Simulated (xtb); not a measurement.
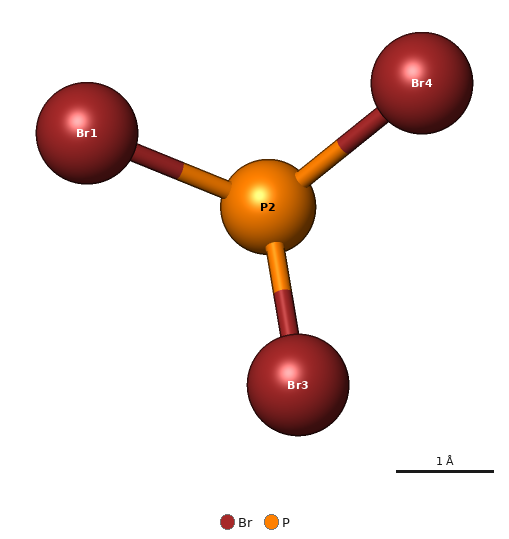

Figure 1. The structure as given in the input (ball-and-stick view, seen on its broad side; atoms are numbered from 1 in the order of the input).

## PBr3: geometry relaxation (part 1 of 2)

The run: geometry relaxation of PBr3 (phosphorus tribromide), SMILES BrP(Br)Br. Method and program: GFN1-xTB (xtb 6.7.1 later snapshot).

### Log
```
* xtb version 6.7.1
   ID    Z sym.   atoms
    1   35 Br     1, 3, 4
    2   15 P      2

           -------------------------------------------------
          |                Calculation Setup                |
           -------------------------------------------------

          program call               : xtb geom.xyz --ohess crude --gfn1 -P 1
          coordinate file            : geom.xyz
          omp threads                :                     1

########################################################################
[WARNING] Please study the warnings concerning your input carefully
-1- prog_main_parseArguments: The use of '--gfn1' is discouraged, please use '--gfn 1' next time
########################################################################

           -------------------------------------------------
          |                 G F N 1 - x T B                 |
           -------------------------------------------------

      * Hamiltonian:
        H0-scaling (s, p, d)           1.850000    2.250000    2.000000
        zeta-weighting                 0.000000
      * Dispersion:
        s8                             2.400000
        a1                             0.630000
        a2                             5.000000
        s9                             0.000000
      * Repulsion:
        kExp                           1.500000
        rExp                           1.000000
      * Coulomb:
        alpha                          2.000000
        third order                    atomic
        anisotropic                    false
      * Halogen bond correction:
        rad-scale                      1.300000
        damping                        0.440000

          ...................................................
          :                      SETUP                      :
          :.................................................:
          :  # basis functions                  40          :
          :  # atomic orbitals                  36          :
          :  # shells                           12          :
          :  # electrons                        26          :
          :  # halogen bonds                     3          :
          :  max. iterations                   250          :
          :  Hamiltonian                  GFN1-xTB          :
          :  restarted?                      false          :
          :  GBSA solvation                  false          :
          :  PC potential                    false          :
          :  electronic temp.          300.0000000     K    :
          :  accuracy                    1.0000000          :
          :  -> integral cutoff          0.2500000E+02      :
          :  -> integral neglect         0.1000000E-07      :
          :  -> SCF convergence          0.1000000E-05 Eh   :
          :  -> wf. convergence          0.2000000E-04 e    :
          :  Broyden damping             0.4000000          :
          :  net charge                          0          :
          :  unpaired electrons                  0          :
          ...................................................

 iter      E             dE          RMSdq      gap      omega  full diag
   1    -14.3936240 -0.143936E+02  0.510E+00    4.24       0.0  T
   2    -14.3251357  0.684883E-01  0.296E+00    4.07       1.0  T
   3    -14.0245190  0.300617E+00  0.585E+00    4.40       1.0  T
   4    -14.4051414 -0.380622E+00  0.587E-01    4.18       1.0  T
   5    -14.4087319 -0.359047E-02  0.182E-01    4.23       1.0  T
   6    -14.4090473 -0.315449E-03  0.964E-02    4.23       1.0  T
   7    -14.4091414 -0.941005E-04  0.219E-02    4.22       2.3  T
   8    -14.4091463 -0.491694E-05  0.106E-03    4.22      47.1  T
   9    -14.4091463  0.229605E-08  0.923E-04    4.22      54.2  T
  10    -14.4091463 -0.945528E-08  0.170E-04    4.22     294.2  T
  11    -14.4091463 -0.346949E-09  0.277E-06    4.22   18052.4  T

   *** convergence criteria satisfied after 11 iterations ***

         #    Occupation            Energy/Eh            Energy/eV
      -------------------------------------------------------------
         1        2.0000           -0.7721649             -21.0117
       ...           ...                  ...                  ...
         7        2.0000           -0.4939643             -13.4415
         8        2.0000           -0.4678269             -12.7302
         9        2.0000           -0.4665056             -12.6943
        10        2.0000           -0.4507962             -12.2668
        11        2.0000           -0.4461121             -12.1393
        12        2.0000           -0.4405062             -11.9868
        13        2.0000           -0.4177353             -11.3672 (HOMO)
        14                         -0.2625055              -7.1431 (LUMO)
        15                         -0.2546355              -6.9290
        16                         -0.2511217              -6.8334
        17                         -0.1242852              -3.3820
        18                         -0.1230767              -3.3491
       ...                                ...                  ...
        36                          0.8704144              23.6852
      -------------------------------------------------------------
                  HL-Gap            0.1552298 Eh            4.2240 eV
             Fermi-level           -0.3401204 Eh           -9.2551 eV

 SCC (total)                   0 d,  0 h,  0 min,  0.006 sec
 SCC setup                      ...        0 min,  0.000 sec (  1.083%)
 Dispersion                     ...        0 min,  0.000 sec (  0.435%)
 classical contributions        ...        0 min,  0.000 sec (  0.127%)
 integral evaluation            ...        0 min,  0.001 sec ( 23.438%)
 iterations                     ...        0 min,  0.002 sec ( 40.218%)
 molecular gradient             ...        0 min,  0.002 sec ( 33.161%)
 printout                       ...        0 min,  0.000 sec (  1.349%)

         :::::::::::::::::::::::::::::::::::::::::::::::::::::
         ::                     SUMMARY                     ::
         :::::::::::::::::::::::::::::::::::::::::::::::::::::
         :: total energy             -14.375456632467 Eh    ::
         :: gradient norm              0.054384512692 Eh/a0 ::
         :: HOMO-LUMO gap              4.224017024382 eV    ::
         ::.................................................::
         :: SCC energy               -14.409146342169 Eh    ::
         :: -> electrostatic           0.003776312802 Eh    ::
         :: repulsion energy           0.036190875219 Eh    ::
         :: dispersion energy         -0.002501165517 Eh    ::
         :: halogen bond corr.         0.000000000000 Eh    ::
         :: add. restraining           0.000000000000 Eh    ::
         :: total charge               0.000000000000 e     ::
         :::::::::::::::::::::::::::::::::::::::::::::::::::::

      -----------------------------------------------------------
     |                   =====================                   |
     |                        A N C O P T                        |
     |                   =====================                   |
     |               Approximate Normal Coordinate               |
     |                Rational Function Optimizer                |
      -----------------------------------------------------------

          ...................................................
          :                      SETUP                      :
          :.................................................:
          :   optimization level             crude          :
          :   max. optcycles                   200          :
          :   ANC micro-cycles                  20          :
          :   degrees of freedom                 6          :
          :.................................................:
          :   RF solver                   davidson          :
          :   write xtbopt.log                true          :
          :   linear?                        false          :
          :   energy convergence         0.5000000E-03 Eh   :
          :   grad. convergence          0.1000000E-01 Eh/α :
          :   maximum RF displ.          1.0000000          :
          :   Hlow (freq-cutoff)         0.1000000E-01      :
          :   Hmax (freq-cutoff)         5.0000000          :
          :   S6 in model hess.         20.0000000          :
          ...................................................

generating ANC from exact Hessian ...
Using Lindh-Hessian (1995)
 Shifting diagonal of input Hessian by    1.5620653302469312E-002
 Lowest  eigenvalues of input Hessian
    0.010000    0.012187    0.014567    0.000000    0.000000    0.000000
    0.000000    0.000000    0.000000    0.134286    0.195766    0.235348
 Highest eigenvalues
    0.000000    0.000000    0.000000    0.134286    0.195766    0.235348

........................................................................
.............................. CYCLE    1 ..............................
........................................................................

 iter      E             dE          RMSdq      gap      omega  full diag
   1    -14.4091463 -0.144091E+02  0.315E-06    4.22       0.0  T
   2    -14.4091463  0.662581E-12  0.741E-06    4.22    6747.2  T
   3    -14.4091463 -0.760281E-12  0.674E-07    4.22   74207.6  T
     SCC iter.                  ...        0 min,  0.001 sec
     gradient                   ...        0 min,  0.002 sec
 * total energy  :   -14.3754566 Eh     change       -0.7283063E-13 Eh
   gradient norm :     0.0543845 Eh/α   predicted     0.0000000E+00 (-100.00%)
   displ. norm   :     0.3864624 α      lambda       -0.1659582E-01
   maximum displ.:     0.2528835 α      in ANC's #1, #5, #4, ...

........................................................................
.............................. CYCLE    2 ..............................
........................................................................

 iter      E             dE          RMSdq      gap      omega  full diag
   1    -14.3832713 -0.143833E+02  0.104E+00    4.05       0.0  T
   2    -14.3426166  0.406547E-01  0.201E+00    3.87       1.0  T
   3    -14.3877292 -0.451126E-01  0.675E-01    4.10       1.0  T
   4    -14.3920965 -0.436726E-02  0.254E-01    4.08       1.0  T
   5    -14.3924633 -0.366819E-03  0.303E-02    4.07       1.6  T
   6    -14.3924735 -0.101754E-04  0.490E-03    4.07      10.2  T
   7    -14.3924737 -0.173603E-06  0.768E-04    4.07      65.1  T
   8    -14.3924737 -0.464529E-08  0.398E-04    4.07     125.6  T
   9    -14.3924737 -0.185663E-08  0.573E-05    4.07     872.8  T
  10    -14.3924737 -0.258780E-10  0.134E-06    4.07   37248.1  T
     SCC iter.                  ...        0 min,  0.002 sec
     gradient                   ...        0 min,  0.002 sec
 * total energy  :   -14.3765369 Eh     change       -0.1080253E-02 Eh
   gradient norm :     0.0383698 Eh/α   predicted    -0.9537231E-02 ( 782.87%)
   displ. norm   :     0.1516617 α      lambda       -0.5043773E-02
   maximum displ.:     0.1034299 α      in ANC's #4, #1, #5, ...

........................................................................
.............................. CYCLE    3 ..............................
........................................................................

 iter      E             dE          RMSdq      gap      omega  full diag
   1    -14.4008742 -0.144009E+02  0.413E-01    4.23       0.0  T
   2    -14.3917620  0.911221E-02  0.876E-01    4.27       1.0  T
   3    -14.4022438 -0.104818E-01  0.155E-01    4.23       1.0  T
   4    -14.4023844 -0.140661E-03  0.717E-02    4.24       1.0  T
   5    -14.4024111 -0.266392E-04  0.243E-03    4.24      20.6  T
   6    -14.4024111 -0.616413E-07  0.105E-03    4.24      47.8  T
   7    -14.4024111 -0.627416E-08  0.611E-04    4.24      81.8  T
   8    -14.4024111 -0.317564E-08  0.126E-05    4.24    3962.1  T
   9    -14.4024111 -0.248512E-11  0.186E-06    4.24   26915.3  T
     SCC iter.                  ...        0 min,  0.002 sec
     gradient                   ...        0 min,  0.002 sec
 * total energy  :   -14.3794111 Eh     change       -0.2874172E-02 Eh
   gradient norm :     0.0100923 Eh/α   predicted    -0.2579894E-02 ( -10.24%)
   displ. norm   :     0.1062820 α      lambda       -0.6854385E-03
   maximum displ.:     0.0660946 α      in ANC's #2, #5, #1, ...

........................................................................
.............................. CYCLE    4 ..............................
........................................................................

 iter      E             dE          RMSdq      gap      omega  full diag
   1    -14.4023837 -0.144024E+02  0.238E-01    4.22       0.0  T
   2    -14.4026536 -0.269901E-03  0.148E-01    4.28       1.0  T
   3    -14.4029010 -0.247420E-03  0.260E-02    4.26       1.9  T
   4    -14.4029016 -0.588894E-06  0.337E-03    4.26      14.9  T
   5    -14.4029016 -0.287401E-07  0.326E-03    4.26      15.3  T
   6    -14.4029017 -0.128273E-06  0.453E-04    4.26     110.3  T
   7    -14.4029017 -0.801311E-09  0.324E-04    4.26     154.1  T
   8    -14.4029017 -0.864354E-09  0.138E-06    4.26   36178.9  T
   9    -14.4029017 -0.106581E-13  0.680E-07    4.26   73546.2  T
     SCC iter.                  ...        0 min,  0.002 sec
     gradient                   ...        0 min,  0.002 sec
 * total energy  :   -14.3794100 Eh     change        0.1035255E-05 Eh
   gradient norm :     0.0095832 Eh/α   predicted    -0.3465904E-03 (*******%)
   displ. norm   :     0.0798154 α      lambda       -0.3845938E-03
   maximum displ.:     0.0682344 α      in ANC's #2, #1, #5, ...

........................................................................
.............................. CYCLE    5 ..............................
........................................................................

 iter      E             dE          RMSdq      gap      omega  full diag
   1    -14.4029492 -0.144029E+02  0.107E-01    4.22       0.0  T
   2    -14.4028932  0.559630E-04  0.114E-01    4.22       1.0  T
   3    -14.4029822 -0.890208E-04  0.761E-02    4.22       1.0  T
   4    -14.4030552 -0.729813E-04  0.134E-02    4.22       3.7  T
   5    -14.4030555 -0.283864E-06  0.110E-03    4.22      45.6  T
   6    -14.4030555 -0.758840E-08  0.540E-04    4.22      92.7  T
   7    -14.4030555 -0.165959E-08  0.307E-04    4.22     162.8  T
   8    -14.4030555 -0.800638E-09  0.180E-07    4.22  100000.0  T
   9    -14.4030555  0.177636E-14  0.179E-07    4.22  100000.0  T
     SCC iter.                  ...        0 min,  0.002 sec
     gradient                   ...        0 min,  0.002 sec
 * total energy  :   -14.3795452 Eh     change       -0.1351927E-03 Eh
   gradient norm :     0.0028045 Eh/α   predicted    -0.1935223E-03 (  43.15%)
   displ. norm   :     0.1000334 α      lambda       -0.2510457E-03
   maximum displ.:     0.0711414 α      in ANC's #3, #1, #2, ...

   *** GEOMETRY OPTIMIZATION CONVERGED AFTER 5 ITERATIONS ***

------------------------------------------------------------------------
 total energy gain   :        -0.0040886 Eh       -2.5656 kcal/mol
 total RMSD          :         0.1114455 a0        0.0590 Å
 total power (kW/mol):        -2.1469142 (step) -445.6216 (real)
------------------------------------------------------------------------

 ANCopt (total)                0 d,  0 h,  0 min,  0.024 sec
 optimizer setup                ...        0 min,  0.000 sec (  0.268%)
 model hessian                  ...        0 min,  0.000 sec (  0.225%)
 ANC generation                 ...        0 min,  0.000 sec (  0.166%)
 coordinate transformation      ...        0 min,  0.000 sec (  0.089%)
 single point calculation       ...        0 min,  0.023 sec ( 97.218%)
 optimization log               ...        0 min,  0.000 sec (  0.764%)
 hessian update                 ...        0 min,  0.000 sec (  0.048%)
 rational function              ...        0 min,  0.000 sec (  0.750%)

================
 final structure:
================
4
 xtb: 6.7.1
Br          -0.18772415104745        0.37359536800200        1.99862668665295
P           -0.55665214099042       -0.42790625976678       -0.04583821056863
Br           1.32189455376268       -1.51332049175158       -0.55379810028825
Br          -0.49930826172481        1.37562138351637       -1.35826037579607

 Bond Distances (Angstroems)
 ---------------------------
Br1-P2=2.2267        P2-Br1=2.2267        P2-Br3=2.2282        P2-Br4=2.2312        Br3-P2=2.2282        Br4-P2=2.2312
 Br P  Rav=2.2287 sigma=0.0019  Rmin=2.2267  Rmax=2.2312     3

 selected bond angles (degree)
 --------------------
Br3-P2-Br1=104.18              Br4-P2-Br1=104.17              Br4-P2-Br3=103.77

 selected dihedral angles (degree)
```

Time and hardware: the xtb run behind this (4 atoms in its input) took 0.16 s of wall time on one thread of Arm Neoverse V2. Launch command: `xtb geom.xyz --ohess crude --gfn1 -P 1 | tee run.log`. The host was shared, so the time is rough.
